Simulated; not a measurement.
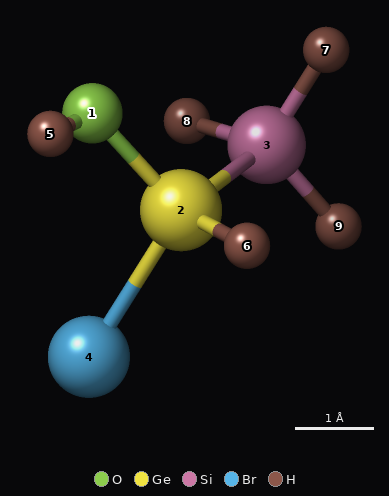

*The starting structure (ball-and-stick view, seen at a tilt; atoms are numbered from 1 in the order of the input). Sticks mark near contacts.*

## Nudged elastic band of GeSiH5BrO

- system: GeSiH5BrO
- method: RKS PBE0/def2-SVP

It belongs to a series of runs on one base structure; here: band between the two ends. Figures and captions count atoms from 1; the log counts them from 0 in places.

**Log**
```
Engine: dft, aarch64-unknown-linux-gnu
Functional definition: PBE0
  parameter a = 0.25
  parameter kappa = 0.804
  parameter beta = 0.06672455060314922
  exchange = (1 - a)*pbe_x(kappa = kappa, mu = beta*pi^2/3) + a*exact_x
  correlation = pbe_c(beta = beta)
1250 factors; integrals over basis functions are off by at most 2.2e-4 eV
mean field evaluation 1: about -136527.8721 eV, gradient 4.9e1 eV
mean field evaluation 2: about -136514.9366 eV, gradient 9.4e1 eV
mean field evaluation 4: about -136531.9213 eV, gradient 4.0e0 eV
mean field evaluation 8: about -136531.9554 eV, gradient 1.6e-1 eV
mean field evaluation 16: about -136531.9555 eV, gradient 4.6e-6 eV
mean field -136531.95548794 eV, -5017.4568194986 hartree, gradient 4.6e-6 eV, S^2 0.000000; 0 other end points of the search recorded, 0 dependent functions left out
the calculation of the forces begins
reference -136531.95551601 eV, -5017.4568205300 hartree; 47, 47 occupied and 74, 74 virtual orbitals, 1250 factors
1252 factors; integrals over basis functions are off by at most 8.8e-4 eV
mean field evaluation 32: about -136531.2772 eV, gradient 2.1e-5 eV
mean field -136531.27719371 eV, -5017.4318926452 hartree, gradient 2.1e-5 eV, S^2 0.000000; 0 other end points of the search recorded, 0 dependent functions left out
[... from here on the field's lines of each further geometry are left out, up to the last ...]
NEB iter   1: max|band force component| = 2.897e1 eV/Å  barrier→ = 7.1229 eV  barrier← = 6.4446 eV  Δτ_max = 0.1992 Å  (234 SCF iters)
NEB iter   2: max|band force component| = 4.811e0 eV/Å  barrier→ = 3.3539 eV  barrier← = 2.6756 eV  Δτ_max = 0.1984 Å  (207 SCF iters)
NEB iter   3: max|band force component| = 2.203e0 eV/Å  barrier→ = 2.6917 eV  barrier← = 2.0134 eV  Δτ_max = 0.1968 Å  (203 SCF iters)
NEB iter   4: max|band force component| = 9.687e-1 eV/Å  barrier→ = 2.4188 eV  barrier← = 1.7405 eV  Δτ_max = 0.1458 Å  (203 SCF iters)
NEB iter   5: max|band force component| = 9.812e-1 eV/Å  barrier→ = 2.2884 eV  barrier← = 1.6101 eV  Δτ_max = 0.0739 Å  (198 SCF iters)
NEB iter   6: max|band force component| = 1.386e0 eV/Å  barrier→ = 2.2412 eV  barrier← = 1.5629 eV  CI = image 4  Δτ_max = 0.1467 Å  (178 SCF iters)
NEB iter   7: max|band force component| = 5.906e-1 eV/Å  barrier→ = 2.4424 eV  barrier← = 1.7641 eV  CI = image 4  Δτ_max = 0.1143 Å  (190 SCF iters)
NEB iter   8: max|band force component| = 3.192e-1 eV/Å  barrier→ = 2.4063 eV  barrier← = 1.7280 eV  CI = image 4  Δτ_max = 0.1346 Å  (186 SCF iters)
NEB iter   9: max|band force component| = 2.055e-1 eV/Å  barrier→ = 2.3887 eV  barrier← = 1.7104 eV  CI = image 4  Δτ_max = 0.0633 Å  (192 SCF iters)
NEB iter  10: max|band force component| = 1.047e-1 eV/Å  barrier→ = 2.3852 eV  barrier← = 1.7069 eV  CI = image 4  Δτ_max = 0.0326 Å  (177 SCF iters)
NEB iter  11: max|band force component| = 7.567e-2 eV/Å  barrier→ = 2.3835 eV  barrier← = 1.7052 eV  CI = image 4  Δτ_max = 0.0123 Å  (178 SCF iters)
NEB iter  12: max|band force component| = 4.770e-2 eV/Å  barrier→ = 2.3831 eV  barrier← = 1.7048 eV  CI = image 4  Δτ_max = 0.0146 Å  (173 SCF iters)
the calculation of the forces begins
reference -136531.26516923 eV, -5017.4314507540 hartree; 47, 47 occupied and 74, 74 virtual orbitals, 1252 factors
1250 factors; integrals over basis functions are off by at most 9.3e-4 eV
mean field evaluation 768: about -136529.5725 eV, gradient 4.0e-4 eV
mean field -136529.57253097 eV, -5017.3692474449 hartree, gradient 5.1e-5 eV, S^2 0.000000; 1 other end points of the search recorded, 0 dependent functions left out
the calculation of the forces begins
reference -136529.57255824 eV, -5017.3692484471 hartree; 47, 47 occupied and 74, 74 virtual orbitals, 1250 factors
NEB iter  13: max|band force component| = 1.936e-2 eV/Å  barrier→ = 2.3830 eV  barrier← = 1.7047 eV  CI = image 4  Δτ_max = 0.0000 Å  (365 SCF iters)
```

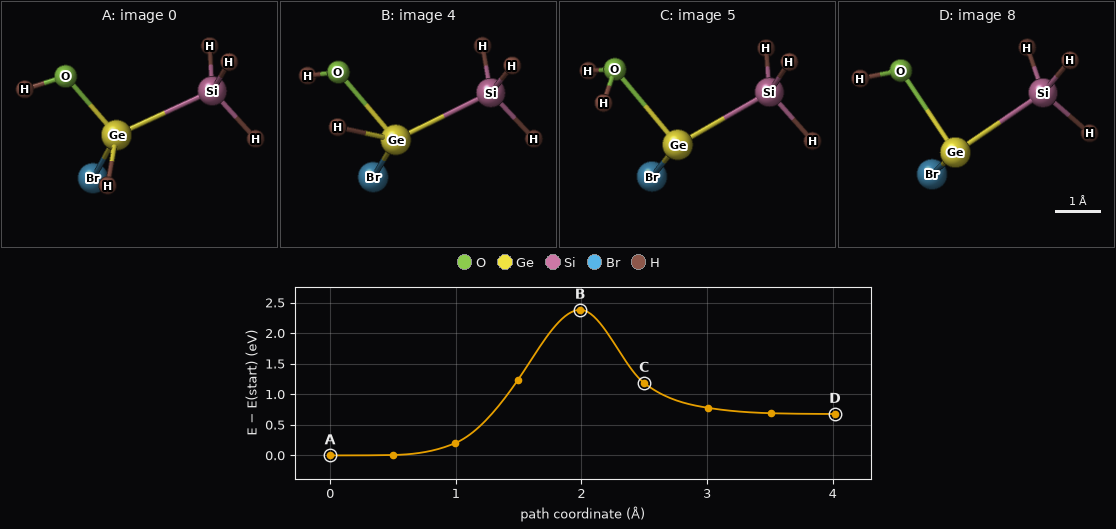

*Images of the last band (counted from 0; ball-and-stick, seen at a tilt) above the energy along the path; the line is a cubic interpolation that uses the forces.*

The highest image is number 4, 2.383 eV above the start and 1.705 eV above the end (the climbing image); the end lies 0.678 eV above the start. The path is 4.02 Å long. The band converged in 13 iterations.

```
Total energy: -136529.57255824 eV, -5017.3692484471 hartree
Atom 0 at     0.314073     1.308427    -1.513328 Å, force     0.006957     0.001025     0.000948 eV/Å
Atom 1 at    -0.565586     0.816125     0.217085 Å, force    -0.009279    -0.003146     0.005795 eV/Å
Atom 2 at     0.686864    -1.081889     1.014535 Å, force     0.002481    -0.007294    -0.001092 eV/Å
Atom 3 at    -2.576420    -0.173834    -0.485198 Å, force     0.007166     0.001150    -0.000046 eV/Å
Atom 4 at    -0.343069     1.268806    -2.226180 Å, force    -0.002762    -0.002076    -0.005879 eV/Å
Atom 5 at    -0.226045     2.205691    -0.538337 Å, force    -0.000180     0.004427     0.002010 eV/Å
Atom 6 at     2.026786    -0.636435     1.501870 Å, force     0.000184     0.004523    -0.003758 eV/Å
Atom 7 at     0.842789    -2.038089    -0.121585 Å, force    -0.003207    -0.000503     0.000343 eV/Å
Atom 8 at    -0.070992    -1.715102     2.133938 Å, force    -0.001360     0.001894     0.001678 eV/Å
Dipole moment:     0.145523     0.067361     0.041823 e Å
this run last wrote the band of iteration 13 to [file]
```

**The last band as extended XYZ (Å, eV, eV/Å)**
```
9
Properties=species:S:1:pos:R:3:forces:R:3 image=0 energy=-136531.95549
O     0.3093    0.9731   -1.7502   -0.0004  -0.0014   0.0028
Ge   -0.4832    0.6809   -0.1874   -0.0016   0.0086  -0.0096
Si    0.7548   -1.0407    0.8919    0.0014   0.0004  -0.0014
Br   -2.6358   -0.1291   -0.5715   -0.0003  -0.0021   0.0012
H    -0.1503    1.6231   -2.2947    0.0005  -0.0031   0.0050
H    -0.6941    2.0173    0.5552    0.0010  -0.0024   0.0013
H     2.1508   -0.5785    1.1501   -0.0005  -0.0018   0.0006
H     0.7578   -2.2382    0.0046    0.0000   0.0010   0.0001
H     0.0790   -1.3542    2.1848   -0.0001   0.0006   0.0000
9
Properties=species:S:1:pos:R:3:forces:R:3 image=1 energy=-136531.94841
O     0.2693    0.8941   -1.7839   -0.0065  -0.0052  -0.0057
Ge   -0.4550    0.7161   -0.1714   -0.0053  -0.0086  -0.0145
Si    0.7578   -1.0306    0.9001    0.0024   0.0013  -0.0052
Br   -2.6465   -0.0435   -0.4194   -0.0077   0.0077  -0.0036
H    -0.2246    1.4968   -2.3522    0.0153   0.0116  -0.0075
H    -0.5874    2.1029    0.4916   -0.0031  -0.0201   0.0324
H     2.0930   -0.5489    1.3632    0.0008   0.0085  -0.0102
H     0.9189   -2.1152   -0.1096    0.0038  -0.0144   0.0106
H    -0.0371   -1.5180    2.0643    0.0002   0.0193   0.0037
9
Properties=species:S:1:pos:R:3:forces:R:3 image=2 energy=-136531.75395
O     0.3185    0.9288   -1.7137   -0.0065  -0.4106  -0.2706
Ge   -0.4270    0.7890   -0.1054    0.1198  -0.0414  -0.2738
Si    0.7291   -1.0283    0.9571    0.0292   0.0747  -0.0405
Br   -2.5783   -0.0918   -0.3871    0.0105   0.1292   0.0573
H    -0.3208    1.3557   -2.2964    0.1399   0.0523  -0.1805
H    -0.5223    2.2933    0.1895   -0.2676  -0.0326   0.7249
H     2.0798   -0.6347    1.4516    0.0221   0.0377   0.0021
H     0.8573   -1.9930   -0.1752    0.0116   0.0184   0.0231
H    -0.0480   -1.6652    2.0625   -0.0590   0.1721  -0.0421
9
Properties=species:S:1:pos:R:3:forces:R:3 image=3 energy=-136530.72340
O     0.3353    1.1016   -1.5975    0.2692  -1.4049  -0.5890
Ge   -0.4763    0.8114    0.0164    0.5345  -0.0216  -1.3687
Si    0.7023   -1.0627    0.9961    0.0121   0.1851   0.0262
Br   -2.5780   -0.1351   -0.4253    0.0390   0.2046   0.1491
H    -0.3619    1.3001   -2.2331    0.0808   0.0329  -0.1741
H    -0.3695    2.3198   -0.1985   -0.8512   0.6910   1.9430
H     2.0542   -0.6503    1.4682    0.0329   0.0281   0.0178
H     0.8312   -2.0146   -0.1521   -0.0597   0.1383   0.0319
H    -0.0489   -1.7165    2.1087   -0.0576   0.1466  -0.0363
9
Properties=species:S:1:pos:R:3:forces:R:3 image=4 energy=-136529.57253
O     0.3141    1.3084   -1.5133    0.0070   0.0010   0.0009
Ge   -0.5656    0.8161    0.2171   -0.0093  -0.0031   0.0058
Si    0.6869   -1.0819    1.0145    0.0025  -0.0073  -0.0011
Br   -2.5764   -0.1738   -0.4852    0.0072   0.0011   0.0000
H    -0.3431    1.2688   -2.2262   -0.0028  -0.0021  -0.0059
H    -0.2260    2.2057   -0.5383   -0.0002   0.0044   0.0020
H     2.0268   -0.6364    1.5019    0.0002   0.0045  -0.0038
H     0.8428   -2.0381   -0.1216   -0.0032  -0.0005   0.0003
H    -0.0710   -1.7151    2.1339   -0.0014   0.0019   0.0017
9
Properties=species:S:1:pos:R:3:forces:R:3 image=5 energy=-136530.76907
O     0.2499    1.4540   -1.4158   -0.1781   0.4815   0.3177
Ge   -0.6733    0.8122    0.4810   -0.3743   0.0041   0.8943
Si    0.6941   -1.1154    0.9873   -0.0155  -0.1103  -0.0518
Br   -2.5706   -0.2295   -0.5035    0.0363  -0.1610  -0.1240
H    -0.3695    1.3063   -2.1525   -0.0091   0.0785   0.2171
H    -0.1155    2.2106   -0.8749    0.4485   0.0002  -1.2361
H     2.0340   -0.6508    1.4773   -0.0240  -0.0454  -0.0237
H     0.8668   -2.0702   -0.1438    0.0497  -0.1335  -0.0106
H    -0.0275   -1.7634    2.1277    0.0665  -0.1140   0.0171
9
Properties=species:S:1:pos:R:3:forces:R:3 image=6 energy=-136531.17605
O     0.1681    1.4784   -1.2847   -0.0408   0.0219   0.0936
Ge   -0.7501    0.8526    0.6629   -0.0705   0.0346   0.1224
Si    0.6839   -1.1185    0.9655   -0.0111  -0.0039   0.0060
Br   -2.5119   -0.2666   -0.5415    0.0480  -0.0283  -0.0507
H    -0.4185    1.1890   -2.0036   -0.0159  -0.1062   0.1087
H    -0.0254    2.4168   -1.1628    0.0831   0.1568  -0.2347
H     2.0457   -0.6855    1.4286   -0.0065  -0.0216  -0.0145
H     0.8496   -2.0565   -0.1883   -0.0184   0.0047  -0.0230
H     0.0470   -1.8559    2.1067    0.0322  -0.0578  -0.0078
9
Properties=species:S:1:pos:R:3:forces:R:3 image=7 energy=-136531.26514
O     0.1396    1.4738   -1.1684    0.0053   0.0008   0.0191
Ge   -0.7797    0.9238    0.7914   -0.0027   0.0085   0.0133
Si    0.6837   -1.0624    0.9450    0.0004   0.0093   0.0001
Br   -2.4510   -0.2437   -0.5361    0.0052   0.0029  -0.0061
H    -0.4129    0.9545   -1.7795    0.0032  -0.0289   0.0251
H    -0.0716    2.3996   -1.3519   -0.0015  -0.0041  -0.0289
H     2.0646   -0.6826    1.3964   -0.0008  -0.0013  -0.0006
H     0.8104   -1.8564   -0.3191   -0.0087   0.0237  -0.0129
H     0.1055   -1.9528    2.0048   -0.0003  -0.0110  -0.0091
9
Properties=species:S:1:pos:R:3:forces:R:3 image=8 energy=-136531.27719
O     0.1323    1.4510   -1.1309    0.0013  -0.0005  -0.0039
Ge   -0.7430    0.9980    0.8688   -0.0054   0.0079  -0.0003
Si    0.6953   -1.0131    0.9181    0.0029  -0.0027   0.0017
Br   -2.4707   -0.1940   -0.3673    0.0004   0.0014  -0.0006
H    -0.3156    0.7822   -1.6786    0.0009  -0.0005   0.0020
H    -0.2071    2.3015   -1.4432   -0.0023  -0.0015   0.0023
H     2.0651   -0.7199    1.4574    0.0018  -0.0006   0.0008
H     0.8615   -1.6079   -0.4491    0.0002  -0.0009  -0.0021
H     0.0707   -2.0442    1.8076    0.0001  -0.0027   0.0001
```

This output came from the following input.

**Input file**
```yaml
crystal:
  periodic: [false, false, false]
  atoms:
    - { symbol: O, position_ang: [0.309321, 0.973052, -1.750246] }
    - { symbol: Ge, position_ang: [-0.483212, 0.680872, -0.187418] }
    - { symbol: Si, position_ang: [0.75476, -1.040679, 0.891915] }
    - { symbol: Br, position_ang: [-2.635762, -0.129102, -0.571456] }
    - { symbol: H, position_ang: [-0.15031, 1.623108, -2.294684] }
    - { symbol: H, position_ang: [-0.694066, 2.017258, 0.555162] }
    - { symbol: H, position_ang: [2.150849, -0.578451, 1.150077] }
    - { symbol: H, position_ang: [0.757825, -2.238194, 0.00462] }
    - { symbol: H, position_ang: [0.078994, -1.354164, 2.18483] }
basis:
  gaussian: { orbitals: def2-SVP }
hamiltonian:
  xc: pbe0
neb:
  order_check: false
  images: 7
  f_tol: 0.03
  max_iterations: 47
  final_atoms:
    - { symbol: O, position_ang: [0.13230502, 1.45099845, -1.1309326] }
    - { symbol: Ge, position_ang: [-0.7429591, 0.99800274, 0.86879674] }
    - { symbol: Si, position_ang: [0.69529181, -1.01311073, 0.91806028] }
    - { symbol: Br, position_ang: [-2.47070744, -0.19395103, -0.36725744] }
    - { symbol: H, position_ang: [-0.31564917, 0.7822228, -1.67855243] }
    - { symbol: H, position_ang: [-0.20708815, 2.30153999, -1.44319664] }
    - { symbol: H, position_ang: [2.06505835, -0.71988312, 1.45741719] }
    - { symbol: H, position_ang: [0.86149426, -1.60789211, -0.449106] }
    - { symbol: H, position_ang: [0.07065341, -2.04422697, 1.8075709] }
  initial_path:
    images:
      - { positions_ang: [[0.309321, 0.973052, -1.750246], [-0.483212, 0.680872, -0.187418], [0.75476, -1.040679, 0.891915], [-2.635762, -0.129102, -0.571456], [-0.15031, 1.623108, -2.294684], [-0.694066, 2.017258, 0.555162], [2.150849, -0.578451, 1.150077], [0.757825, -2.238194, 0.00462], [0.078994, -1.354164, 2.18483]] }
      - { positions_ang: [[0.27943542, 1.01876171, -1.70048849], [-0.52985433, 0.66731173, -0.15772775], [0.71922575, -1.02644241, 0.90163714], [-2.6435361, -0.16356441, -0.5783859], [-0.22755133, 1.69128712, -2.20403415], [-0.45707309, 1.87823813, 0.33634097], [2.1086292, -0.53485247, 1.18432133], [0.78396689, -2.2020355, 0.00847912], [0.05515658, -1.37500389, 2.19265774]] }
      - { positions_ang: [[0.24954985, 1.06447142, -1.65073099], [-0.57649667, 0.65375146, -0.1280375], [0.6836915, -1.01220583, 0.91135927], [-2.6513102, -0.19802682, -0.58531579], [-0.30479266, 1.75946624, -2.1133843], [-0.22008018, 1.73921826, 0.11751993], [2.0664094, -0.49125395, 1.21856565], [0.81010879, -2.16587701, 0.01233823], [0.03131917, -1.39584378, 2.20048549]] }
      - { positions_ang: [[0.21966427, 1.11018113, -1.60097348], [-0.623139, 0.6401912, -0.09834724], [0.64815725, -0.99796924, 0.92108141], [-2.6590843, -0.23248922, -0.59224569], [-0.38203399, 1.82764536, -2.02273446], [0.01691273, 1.60019839, -0.1013011], [2.02418961, -0.44765542, 1.25280998], [0.83625068, -2.12971851, 0.01619735], [0.00748175, -1.41668367, 2.20831323]] }
      - { positions_ang: [[0.1897787, 1.15589084, -1.55121598], [-0.66978134, 0.62663093, -0.06865699], [0.612623, -0.98373265, 0.93080355], [-2.6668584, -0.26695163, -0.59917559], [-0.45927532, 1.89582447, -1.93208461], [0.25390564, 1.46117852, -0.32012213], [1.98196981, -0.4040569, 1.2870543], [0.86239258, -2.09356001, 0.02005647], [-0.01635567, -1.43752356, 2.21614098]] }
      - { positions_ang: [[0.17541028, 1.22966774, -1.44614513], [-0.68807578, 0.71947388, 0.16570644], [0.63329021, -0.99107717, 0.92761773], [-2.61782066, -0.24870148, -0.54119605], [-0.42336878, 1.61742405, -1.86870156], [0.13865719, 1.67126888, -0.60089076], [2.00274195, -0.48301345, 1.32964502], [0.862168, -1.97214304, -0.09723415], [0.0053966, -1.58919942, 2.11399846]] }
      - { positions_ang: [[0.16104186, 1.30344464, -1.34107429], [-0.70637022, 0.81231683, 0.40006988], [0.65395741, -0.99842169, 0.92443191], [-2.56878292, -0.23045133, -0.48321651], [-0.38746224, 1.33902364, -1.80531852], [0.02340875, 1.88135925, -0.88165939], [2.02351408, -0.56197001, 1.37223575], [0.86194342, -1.85072606, -0.21452477], [0.02714887, -1.74087527, 2.01185594]] }
      - { positions_ang: [[0.14667344, 1.37722155, -1.23600344], [-0.72466466, 0.90515979, 0.63443331], [0.67462461, -1.00576621, 0.9212461], [-2.51974518, -0.21220118, -0.42523698], [-0.35155571, 1.06062322, -1.74193547], [-0.0918397, 2.09144962, -1.16242801], [2.04428622, -0.64092657, 1.41482647], [0.86171884, -1.72930909, -0.33181538], [0.04890114, -1.89255112, 1.90971342]] }
      - { positions_ang: [[0.13230502, 1.45099845, -1.1309326], [-0.7429591, 0.99800274, 0.86879674], [0.69529181, -1.01311073, 0.91806028], [-2.47070744, -0.19395103, -0.36725744], [-0.31564917, 0.7822228, -1.67855243], [-0.20708815, 2.30153999, -1.44319664], [2.06505835, -0.71988312, 1.45741719], [0.86149426, -1.60789211, -0.449106], [0.07065341, -2.04422697, 1.8075709]] }
```

Launched with:
```bash
dft run input.yaml --threads 2 --pin off --max-ram 3072MiB --backend cpu --events-out ev --progress --plain --runs-dir out
```

**Summary**

- outcome: converged
- highest image above the start: 2.383 eV
- highest image above the end: 1.705 eV
- hardware: 2 threads of Arm Neoverse V1, 24 GiB of memory available, shared host
- wall time: 6.4 min (CPU time 12 min)
- peak memory: 0.34 GiB

**Notes**

Whether the highest image is a saddle point, and of what order, was not checked.
